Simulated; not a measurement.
## How Zn3PIr (model structure) absorbs and reflects light

Aim: the dielectric function of Zn3PIr (model structure), and the optical constants that follow from it. The cell was made here by substitution or stacking, whether or not such a phase is known. It was built so: All Mn replaced by Zn and N replaced by P in the Pm-3m structure of Mn3IrN.

Program: an electronic-structure code. Level of theory: DFT, PBE, plane-wave PAW, default files, scalar-relativistic, independent-particle optical response without local fields. Results are calculated unless marked as measured.

**1. The structure**

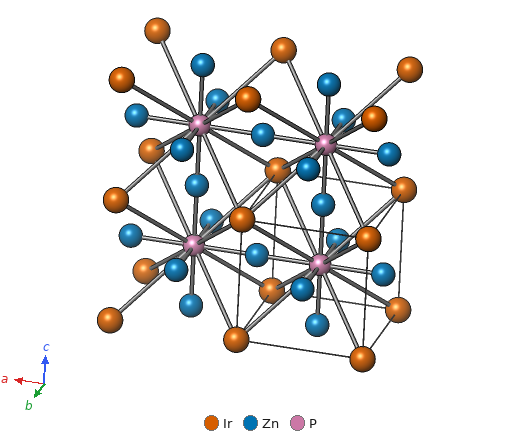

Start, viewed from a free direction; iridium orange, zinc blue, phosphorus pink. 2×1×2 cells are drawn. Some periodic images of atoms are drawn too.

**2. Relaxation**

The structure was built or cut out here, so it is relaxed before any spectrum is computed.

This step: DFT, PBE, plane-wave PAW, default files, scalar-relativistic, relaxation.

The input, input.yaml:

```yaml
crystal:
  lattice:
    - [3.82901669, 0.0, 0.0]
    - [0.0, 3.82901669, 0.0]
    - [0.0, 0.0, 3.82901669]
  atoms:
    - { symbol: Ir, position: [0.0, 0.0, 0.0] }
    - { symbol: Zn, position: [0.5, 0.5, 0.0] }
    - { symbol: Zn, position: [0.5, 0.0, 0.5] }
    - { symbol: Zn, position: [0.0, 0.5, 0.5] }
    - { symbol: P, position: [0.5, 0.5, 0.5] }
kpoints:
  mp_grid: { grid: [6, 6, 6] }
scf:
  occupations: { method: fermi_dirac, width: 0.05 }
hamiltonian:
  xc: pbe
  pseudopotentials: { kind: paw }
output:
  forces: true
  stress: true
relax:
  f_tol: 0.02
  max_steps: 50
  cell: {}
```

The run is started by

```
> dft run input.yaml --threads 2 --pin off --max-ram 5120MiB --backend cpu --events-out ev --progress --plain --runs-dir out
```

Numbers of over 12 decimals in the logs are rounded to 6 here.

The program printed:

```text
Engine: dft, aarch64-unknown-linux-gnu
Pseudopotentials: kind: paw
Pseudopotential: Ir, paw, valence charge 17, recommended cutoff 420 eV (normal), Ir.paw
Pseudopotential: Zn, paw, valence charge 12, recommended cutoff 420 eV (normal), Zn.paw
Pseudopotential: P, paw, valence charge 5, recommended cutoff 420 eV (normal), P.paw
Functional definition: PBE
  parameter kappa = 0.804
  parameter beta = 0.066725
  exchange = pbe_x(kappa = kappa, mu = beta*pi^2/3)
  correlation = pbe_c(beta = beta)
Crystal: 5 atoms, lattice volume = 56.139 Å³
Basis set: ecut = 420 eV, 1045 PW (Γ), exchange–correlation on 54×54×54 points (8 copies of the dense FFT grid, shifted against one another)
Bands: 35, of which v1, the nominal top of the filled ones, is band 29 counted from 1 (28 counted from 0)
Symmetry: 48 space group operations
Space group: Pm-3m (ITA 221), of the structure as read, at distance tolerance 3.8e-5 Å
k-points: 20 of 216
Non-local potential: Ir, projectors of the file, l = 0: 3, l = 1: 2, l = 2: 2, l = 3: 1
Non-local potential: Zn, projectors of the file, l = 0: 2, l = 1: 2, l = 2: 3, l = 3: 1
Non-local potential: P, projectors of the file, l = 0: 2, l = 1: 2, l = 2: 2
PAW form: soft (Blöchl's): semilocal exchange-correlation on the pseudo side does not see the compensation charge
PAW one-centre angular grid: Ir, 590 points (default); XC on 64 Gauss nodes
PAW one-centre angular grid: Zn, 590 points (default); XC on 64 Gauss nodes
PAW one-centre angular grid: P, 110 points (default); XC on 64 Gauss nodes
Initial density: superposition of atomic densities (neutral atoms: chi_scale 0, normalization atom), corrected by the library's trained network
Initial wavefunctions: pseudopotential atomic-orbital guess
Functional: x = pbe(κ = 0.804, μ = 0.219515), c = pbe(β = 0.066725)
SCF iter   1: F=—  HF=-22636.996844 eV  |F-HF|=—  |Δ(HF+E_count)|=         —  Δρ=6.42e-3  dr2=1.18e-2  ethr=1.77e-3  ⟨swp⟩=7.3  Hψ=3340  notcnv=0
preconditioner: auto → Kerker (q_TF=auto, 2.743 Å⁻¹)  [metal: Δε(μ)=0.082 eV  Ē_g=11.614 eV  σ=0.050 eV  W_gap=0.38  n_scr=18 (ndim 8)  ℏωp=35.0 eV  f_vac=0.000  D(μ)=1.65/eV (n_scr^D=6)]
SCF iter   2: F=—  HF=-22636.995626 eV  |F-HF|=—  |Δ(HF+E_count)|=   1.22e-3  Δρ=3.17e-3  dr2=4.19e-3  ethr=2.04e-5  ⟨swp⟩=2.7  Hψ=1409  notcnv=0  defer=2
SCF iter   3: F=—  HF=-22636.995163 eV  |F-HF|=—  |Δ(HF+E_count)|=   4.63e-4  Δρ=2.19e-3  dr2=1.74e-3  ethr=7.22e-6  ⟨swp⟩=2.0  Hψ=1235  notcnv=0  defer=2
SCF iter   4: F=—  HF=-22636.994532 eV  |F-HF|=—  |Δ(HF+E_count)|=   6.32e-4  Δρ=7.03e-4  dr2=5.49e-4  ethr=2.99e-6  ⟨swp⟩=2.0  Hψ=1032  notcnv=0  defer=2
SCF iter   5: F=—  HF=-22636.994462 eV  |F-HF|=—  |Δ(HF+E_count)|=   6.98e-5  Δρ=3.55e-4  dr2=3.80e-5  ethr=9.46e-7  ⟨swp⟩=2.0  Hψ=784  notcnv=0  defer=2
SCF iter   6: F=—  HF=-22636.994547 eV  |F-HF|=—  |Δ(HF+E_count)|=   8.52e-5  Δρ=9.93e-5  dr2=6.50e-6  ethr=6.56e-8  ⟨swp⟩=2.0  Hψ=1160  notcnv=0  defer=2
SCF iter   7: F=—  HF=-22636.994546 eV  |F-HF|=—  |Δ(HF+E_count)|=   9.14e-7  Δρ=2.81e-5  dr2=1.02e-6  ethr=1.12e-8  ⟨swp⟩=2.5  Hψ=1248  notcnv=0  defer=2
SCF iter   8: F=—  HF=-22636.994546 eV  |F-HF|=—  |Δ(HF+E_count)|=   7.15e-9  Δρ=2.25e-5  dr2=5.64e-7  ethr=1.76e-9  ⟨swp⟩=1.0  Hψ=685  notcnv=0  defer=2
SCF iter   9: F=—  HF=-22636.994546 eV  |F-HF|=—  |Δ(HF+E_count)|=   7.08e-8  Δρ=1.06e-5  dr2=1.49e-7  ethr=9.72e-10  ⟨swp⟩=1.1  Hψ=687  notcnv=0  defer=2
SCF iter  10: F=-22636.994546 eV  HF=-22636.994546 eV  |F-HF|=1.16e-10  |Δ(HF+E_count)|=   2.42e-8  Δρ=6.51e-7  dr2=2.11e-10  ethr=1.72e-10  ⟨swp⟩=4.4  Hψ=2476  notcnv=0
SCF 1 converged in 10 iterations: F = -22636.994546 eV  dr2 = 2.11e-10
  greatest PAW one-centre occupation: 1.000 electrons in one spin orbital (limit 2), on the Ir atom at site 0 (counted from 0), in its partial waves of l = 1
relax step   1: F+E_penalty+E_count = -22636.99454602 eV  Δ(F+E_penalty+E_count) = +0.000e0 eV  max|allowed force component| = 2.761e-29 eV/Å  Δτ_max = 0.0000 Å  P = +109.438 GPa  Ω = 56.139 Å³  (10 SCF iters, dr2 threshold 1.00e-7 eV, accepted)
Crystal: 5 atoms, lattice volume = 64.756 Å³
Basis set: ecut = 420 eV, 1309 PW (Γ), exchange–correlation on 54×54×54 points (8 copies of the dense FFT grid, shifted against one another)
Initial density: handed on by an earlier stage of this run
Initial wavefunctions: those handed on with the density
iter 1 solved again at ethr=5.74e-4 eV; its pass at ethr=3.10e-3 eV (dr2=3.33e-1 eV) is discarded
SCF iter   1: F=—  HF=-22641.335256 eV  |F-HF|=—  |Δ(HF+E_count)|=         —  Δρ=2.23e-2  dr2=3.34e-1  ethr=5.74e-4  ⟨swp⟩=1.1  Hψ=4173  notcnv=0
preconditioner: auto → Kerker (q_TF=auto, 2.679 Å⁻¹)  [metal: Δε(μ)=0.097 eV  Ē_g=10.814 eV  σ=0.050 eV  W_gap=0.41  n_scr=18 (ndim 8)  ℏωp=32.6 eV  f_vac=0.000  D(μ)=1.79/eV (n_scr^D=18)]
SCF iter   2: F=—  HF=-22641.252478 eV  |F-HF|=—  |Δ(HF+E_count)|=   8.28e-2  Δρ=9.02e-3  dr2=8.89e-2  ethr=5.74e-4  ⟨swp⟩=2.9  Hψ=1370  notcnv=0
SCF iter   3: F=—  HF=-22641.221536 eV  |F-HF|=—  |Δ(HF+E_count)|=   3.09e-2  Δρ=5.40e-3  dr2=2.27e-2  ethr=1.53e-4  ⟨swp⟩=2.0  Hψ=1407  notcnv=0  defer=11
SCF iter   4: F=—  HF=-22641.214169 eV  |F-HF|=—  |Δ(HF+E_count)|=   7.37e-3  Δρ=1.87e-3  dr2=1.54e-3  ethr=3.91e-5  ⟨swp⟩=2.2  Hψ=1304  notcnv=0  defer=11
SCF iter   5: F=—  HF=-22641.214156 eV  |F-HF|=—  |Δ(HF+E_count)|=   1.30e-5  Δρ=2.72e-4  dr2=9.46e-5  ethr=2.65e-6  ⟨swp⟩=2.0  Hψ=1151  notcnv=0  defer=11
SCF iter   6: F=—  HF=-22641.214535 eV  |F-HF|=—  |Δ(HF+E_count)|=   3.79e-4  Δρ=9.54e-5  dr2=6.40e-6  ethr=1.63e-7  ⟨swp⟩=2.0  Hψ=1207  notcnv=0  defer=11
SCF iter   7: F=—  HF=-22641.214536 eV  |F-HF|=—  |Δ(HF+E_count)|=   9.20e-7  Δρ=2.85e-5  dr2=5.97e-7  ethr=1.10e-8  ⟨swp⟩=2.2  Hψ=1177  notcnv=0  defer=11
SCF iter   8: F=-22641.214536 eV  HF=-22641.214536 eV  |F-HF|=1.32e-9  |Δ(HF+E_count)|=   5.57e-8  Δρ=5.89e-6  dr2=2.02e-8  ethr=8.62e-10  ⟨swp⟩=4.7  Hψ=2571  notcnv=0
SCF 2 converged in 8 iterations: F = -22641.214536 eV  dr2 = 2.02e-8
  greatest PAW one-centre occupation: 1.000 electrons in one spin orbital (limit 2), on the Ir atom at site 0 (counted from 0), in its partial waves of l = 0
relax step   2: F+E_penalty+E_count = -22641.21453561 eV  Δ(F+E_penalty+E_count) = -4.220e0 eV  max|allowed force component| = 9.782e-30 eV/Å  Δτ_max = 0.0000 Å  P = +53.850 GPa  Ω = 64.756 Å³  energy of the carried Pulay correction = -1.058e-2 eV  (8 SCF iters, dr2 threshold 5.00e-7 eV, accepted)
Crystal: 5 atoms, lattice volume = 74.358 Å³
Basis set: ecut = 420 eV, 1419 PW (Γ), exchange–correlation on 54×54×54 points (8 copies of the dense FFT grid, shifted against one another)
iter 1 solved again at ethr=4.24e-4 eV; its pass at ethr=3.10e-3 eV (dr2=2.46e-1 eV) is discarded
SCF iter   1: F=—  HF=-22643.431919 eV  |F-HF|=—  |Δ(HF+E_count)|=         —  Δρ=1.76e-2  dr2=2.45e-1  ethr=4.24e-4  ⟨swp⟩=1.4  Hψ=4181  notcnv=0
preconditioner: auto → Kerker (q_TF=auto, 2.618 Å⁻¹)  [metal: Δε(μ)=0.110 eV  Ē_g=9.914 eV  σ=0.050 eV  W_gap=0.50  n_scr=26 (ndim 8)  ℏωp=30.4 eV  f_vac=0.000  D(μ)=1.19/eV (n_scr^D=6)]
SCF iter   2: F=—  HF=-22643.376251 eV  |F-HF|=—  |Δ(HF+E_count)|=   5.57e-2  Δρ=7.39e-3  dr2=6.88e-2  ethr=4.22e-4  ⟨swp⟩=2.7  Hψ=1305  notcnv=0
SCF iter   3: F=—  HF=-22643.353963 eV  |F-HF|=—  |Δ(HF+E_count)|=   2.23e-2  Δρ=4.01e-3  dr2=1.34e-2  ethr=1.19e-4  ⟨swp⟩=2.0  Hψ=1456  notcnv=0  defer=8
SCF iter   4: F=—  HF=-22643.349415 eV  |F-HF|=—  |Δ(HF+E_count)|=   4.55e-3  Δρ=1.37e-3  dr2=9.17e-4  ethr=2.31e-5  ⟨swp⟩=2.0  Hψ=1277  notcnv=0  defer=8
SCF iter   5: F=—  HF=-22643.349467 eV  |F-HF|=—  |Δ(HF+E_count)|=   5.20e-5  Δρ=2.16e-4  dr2=7.67e-5  ethr=1.58e-6  ⟨swp⟩=2.0  Hψ=1137  notcnv=0  defer=8
SCF iter   6: F=—  HF=-22643.349819 eV  |F-HF|=—  |Δ(HF+E_count)|=   3.52e-4  Δρ=6.85e-5  dr2=4.15e-6  ethr=1.32e-7  ⟨swp⟩=2.0  Hψ=1192  notcnv=0  defer=8
SCF iter   7: F=—  HF=-22643.349820 eV  |F-HF|=—  |Δ(HF+E_count)|=   2.52e-7  Δρ=2.54e-5  dr2=6.43e-7  ethr=8.62e-10  ⟨swp⟩=5.2  Hψ=3068  notcnv=0
SCF iter   8: F=-22643.349820 eV  HF=-22643.349820 eV  |F-HF|=1.83e-8  |Δ(HF+E_count)|=   7.56e-8  Δρ=6.70e-6  dr2=3.25e-8  ethr=8.62e-10  ⟨swp⟩=4.7  Hψ=2487  notcnv=0
SCF 3 converged in 8 iterations: F = -22643.349820 eV  dr2 = 3.25e-8
relax step   3: F+E_penalty+E_count = -22643.34981950 eV  Δ(F+E_penalty+E_count) = -2.135e0 eV  max|allowed force component| = 8.730e-30 eV/Å  Δτ_max = 0.0000 Å  P = +21.022 GPa  Ω = 74.358 Å³  energy of the carried Pulay correction = -2.073e-2 eV  (8 SCF iters, dr2 threshold 5.00e-7 eV, accepted)
[...]
relax step   4: F+E_penalty+E_count = -22643.94188746 eV  Δ(F+E_penalty+E_count) = -5.921e-1 eV  max|allowed force component| = 3.559e-29 eV/Å  Δτ_max = 0.0000 Å  P = +4.636 GPa  Ω = 82.135 Å³  energy of the carried Pulay correction = -2.795e-2 eV  (7 SCF iters, dr2 threshold 5.00e-7 eV, accepted)
[...]
relax step   5: F+E_penalty+E_count = -22643.97715389 eV  Δ(F+E_penalty+E_count) = -3.527e-2 eV  max|allowed force component| = 1.115e-29 eV/Å  Δτ_max = 0.0000 Å  P = -0.688 GPa  Ω = 85.287 Å³  energy of the carried Pulay correction = -3.065e-2 eV  (6 SCF iters, dr2 threshold 5.00e-7 eV, accepted)
[...]
relax step   6: F+E_penalty+E_count = -22643.97842085 eV  Δ(F+E_penalty+E_count) = -1.267e-3 eV  max|allowed force component| = 1.189e-29 eV/Å  Δτ_max = 0.0000 Å  P = -0.005 GPa  Ω = 84.866 Å³  energy of the carried Pulay correction = -3.030e-2 eV  (6 SCF iters, dr2 threshold 5.00e-7 eV, accepted)
[...]
relax step   7: F+E_penalty+E_count = -22644.20960808 eV  Δ(F+E_penalty+E_count) = -2.312e-1 eV  max|allowed force component| = 3.818e-30 eV/Å  Δτ_max = 0.0000 Å  P = +4.392 GPa  Ω = 84.866 Å³  stress off target by 4.39e0 GPa  SCF on the basis re-selected at this cell (its energy is not comparable with the rows above)  (9 SCF iters)
[...]
relax step   8: F+E_penalty+E_count = -22644.25702577 eV  Δ(F+E_penalty+E_count) = -4.742e-2 eV  max|allowed force component| = 1.504e-29 eV/Å  Δτ_max = 0.0000 Å  P = +1.500 GPa  Ω = 87.589 Å³  energy of the carried Pulay correction = -1.897e-3 eV  (6 SCF iters, dr2 threshold 5.00e-7 eV, accepted)
[...]
relax step   9: F+E_penalty+E_count = -22644.26327302 eV  Δ(F+E_penalty+E_count) = -6.247e-3 eV  max|allowed force component| = 9.598e-30 eV/Å  Δτ_max = 0.0000 Å  P = +0.020 GPa  Ω = 89.204 Å³  energy of the carried Pulay correction = -3.175e-3 eV  (6 SCF iters, dr2 threshold 5.00e-7 eV, accepted)
iter 1 solved again at ethr=3.28e-6 eV; its pass at ethr=3.10e-3 eV (dr2=1.90e-3 eV) is discarded
SCF iter   1: F=—  HF=-22644.263931 eV  |F-HF|=—  |Δ(HF+E_count)|=         —  Δρ=6.35e-4  dr2=9.69e-6  ethr=3.28e-6  ⟨swp⟩=3.0  Hψ=4644  notcnv=0
eigensolver tolerance schedule: the retry pair's looser diagonalisation over-reported the residual by 195.12 of it (diagonalisation noise at 0.26 of the residual, at the tolerance the schedule requests for it); recorded, not acted on — ethr = c·dr2/N_el stays at c = 1.0e-1
preconditioner: auto → Kerker (q_TF=auto, 2.539 Å⁻¹)  [metal: Δε(μ)=0.040 eV  Ē_g=8.786 eV  σ=0.050 eV  W_gap=0.19  n_scr=26 (ndim 8)  ℏωp=27.8 eV  f_vac=0.000  D(μ)=1.26/eV (n_scr^D=6)]
SCF iter   2: F=—  HF=-22644.265466 eV  |F-HF|=—  |Δ(HF+E_count)|=   1.53e-3  Δρ=3.38e-4  dr2=8.06e-6  ethr=1.67e-8  ⟨swp⟩=2.1  Hψ=1258  notcnv=0
SCF iter   3: F=—  HF=-22644.265930 eV  |F-HF|=—  |Δ(HF+E_count)|=   4.64e-4  Δρ=1.08e-4  dr2=4.85e-7  ethr=1.39e-8  ⟨swp⟩=2.0  Hψ=974  notcnv=0
SCF iter   4: F=—  HF=-22644.265980 eV  |F-HF|=—  |Δ(HF+E_count)|=   5.08e-5  Δρ=9.29e-6  dr2=3.13e-8  ethr=8.37e-10  ⟨swp⟩=2.0  Hψ=1157  notcnv=0
SCF iter   5: F=—  HF=-22644.265981 eV  |F-HF|=—  |Δ(HF+E_count)|=   2.71e-7  Δρ=2.42e-6  dr2=2.47e-9  ethr=5.40e-11  ⟨swp⟩=2.0  Hψ=1173  notcnv=0
SCF iter   6: F=—  HF=-22644.265981 eV  |F-HF|=—  |Δ(HF+E_count)|=   7.76e-9  Δρ=8.19e-7  dr2=2.39e-10  ethr=4.26e-12  ⟨swp⟩=2.0  Hψ=1139  notcnv=0
SCF iter   7: F=-22644.265981 eV  HF=-22644.265981 eV  |F-HF|=1.09e-11  |Δ(HF+E_count)|=   2.44e-9  Δρ=1.53e-7  dr2=4.01e-11  ethr=1.00e-12  ⟨swp⟩=4.8  Hψ=2584  notcnv=0
SCF 10 converged in 7 iterations: F = -22644.265981 eV  dr2 = 4.01e-11
relax step  10: F+E_penalty+E_count = -22644.26598072 eV  Δ(F+E_penalty+E_count) = -2.708e-3 eV  max|allowed force component| = 1.742e-29 eV/Å  Δτ_max = 0.0000 Å  P = -0.017 GPa  Ω = 89.204 Å³  stress off target by 1.69e-2 GPa  SCF on the basis re-selected at this cell (its energy is not comparable with the rows above)  (7 SCF iters)
basis re-selected at this cell: Δ(F+E_penalty+E_count) = -2.708e-3 eV, ΔP = -0.036 GPa vs the last step (what re-selecting the basis moved, of the pressure what is left beyond the Pulay correction that the steps carried, after the strain that the cell walked since its last selection, with what the two solves' SCF thresholds leave and, on support functions, any second-order correction that the steps lacked; it is no m [...]
SCF converged after 7 iterations
Free energy (F): -22644.265981 eV
Harris-Foulkes:  -22644.265981 eV  (|F-HF|=1.09e-11)
Internal energy: -22644.253948 eV  (E = F + TS)
E sigma→0 (E₀):  -22644.259964 eV
Entropy (-TS):   -0.012033 eV (-2.407 meV/atom)
Fermi energy:    10.326040 eV
--- Per-component energies (eV) ---
  E_band       = -157.352991
  E_kinetic    = 1085.276093
  E_local      = -6787.526817  (includes V_loc(G=0)·N_el)
  E_nonlocal   = 1948.655285
  E_hartree    = 2766.954143
  E_xc         = -738.340802
  E_vxc        = -512.862725  (∫ρ·V_xc dr)
  E_paw        = -15273.391007  (= ΣΔE_a)
  E_vpaw       = -1424.802345  (= ΣTr[D̂ρ^β])
  E_aug_tail   = -0.001006  (compensation charges beyond the density's cutoff)
  E_ewald      = -5645.879837
  E_smearing   = -0.012033  (= −TS)
  E_closure    = -0.000000  (closes the sum)
  Σ components = -22644.265981   (vs F -22644.265981, Δ=0.00e0)
--- Forces (eV/Å), atoms counted from 1 ---
  atom   1  Ir    -0.00000000     0.00000000     0.00000000
  atom   2  Zn     0.00000000     0.00000000     0.00000000
  atom   3  Zn     0.00000000    -0.00000000     0.00000000
  atom   4  Zn     0.00000000     0.00000000     0.00000000
  atom   5  P      0.00000000     0.00000000     0.00000000
  max |Σ_I F_I| component: 3.39e-29 eV/Å
--- Stress (GPa, compression-positive) ---
       -0.016860      -0.000000       0.000000
       -0.000000      -0.016860      -0.000000
        0.000000      -0.000000      -0.016860
  P = ⅓ Tr σ = -0.0169 GPa (-0.169 kbar)
--- Relaxed structure (8 steps of the walk, 8 accepted, 2 SCFs on fresh bases) ---
  F+E_penalty+E_count = -22644.26598072 eV   max|allowed force component| = 1.742e-29 eV/Å   (the final SCF, on the basis selected at the relaxed cell)
  cell:  # Å, volume = 89.2044 Å³
    - [4.468160, 0, 0]
    - [0, 4.468160, 0]
    - [0, 0, 4.468160]
  atoms:
    - { symbol: Ir, position: [0, 0, 0] }
    - { symbol: Zn, position: [0.5, 0.5, 0] }
    - { symbol: Zn, position: [0.5, 0, 0.5] }
    - { symbol: Zn, position: [0, 0.5, 0.5] }
    - { symbol: P, position: [0.5, 0.5, 0.5] }
```

Elapsed: 13 s, on 2 threads of Arm Neoverse V2, shared host; peak memory 0.4 GiB.

Step by step:

| step | energy less that of the first step (eV) | largest force component (eV/Å) | pressure (GPa) | volume (Å³) |
| --- | --- | --- | --- | --- |
| 1 | 0.0000 | 0.0000 | 109.44 | 56.14 |
| 2 | -4.2200 | 0.0000 | 53.85 | 64.76 |
| 3 | -6.3553 | 0.0000 | 21.02 | 74.36 |
| 4 | -6.9473 | 0.0000 | 4.64 | 82.14 |
| 5 | -6.9826 | 0.0000 | -0.69 | 85.29 |
| 6 | -6.9839 | 0.0000 | -0.01 | 84.87 |
| 7* | -7.2151 | 0.0000 | 4.39 | 84.87 |
| 8 | -7.2625 | 0.0000 | 1.50 | 87.59 |
| 9 | -7.2687 | 0.0000 | 0.02 | 89.20 |
| 10* | -7.2714 | 0.0000 | -0.02 | 89.20 |

Relaxation steps marked * repeat the geometry before them on a plane-wave basis chosen anew for their cell, so energy and pressure can jump there.

Forces are held to the 48 operations that the run works with; a distortion that breaks them can't arise in this run.

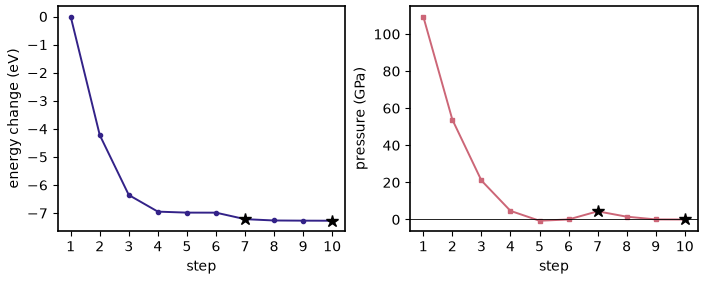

Energy and pressure along the relaxation. Stars mark steps on a basis chosen anew.

| cell as run | before | after | change |
| --- | --- | --- | --- |
| a (Å) | 3.829 | 4.468 | +16.7 % |
| b (Å) | 3.829 | 4.468 | +16.7 % |
| c (Å) | 3.829 | 4.468 | +16.7 % |
| volume (Å³/atom) | 11.23 | 17.84 | +58.9 % |

The relaxed structure:

```cif
data_structure
_symmetry_space_group_name_H-M 'P 1'
_symmetry_Int_Tables_number 1
_cell_length_a 4.4682
_cell_length_b 4.4682
_cell_length_c 4.4682
_cell_angle_alpha 90.000
_cell_angle_beta 90.000
_cell_angle_gamma 90.000
_cell_volume 89.20
loop_
_atom_site_label
_atom_site_type_symbol
_atom_site_fract_x
_atom_site_fract_y
_atom_site_fract_z
_atom_site_occupancy
Ir1 Ir 0.00000 0.00000 0.00000 1
Zn2 Zn 0.50000 0.50000 0.00000 1
Zn3 Zn 0.50000 0.00000 0.50000 1
Zn4 Zn 0.00000 0.50000 0.50000 1
P5 P 0.50000 0.50000 0.50000 1
```

The relaxation ends with a pressure of -0.02 GPa.

[end of part 1 of 2]

[Logs are printed without paths, hosts, clocks, repeated set-up lines and the standing remarks that a program may print on its own settings, such as how far it seeks lower states.]

[Hosts, paths, dates, database ids (printed as entryN), source tags and the programs' standing remarks are cut or masked in the printed files.]
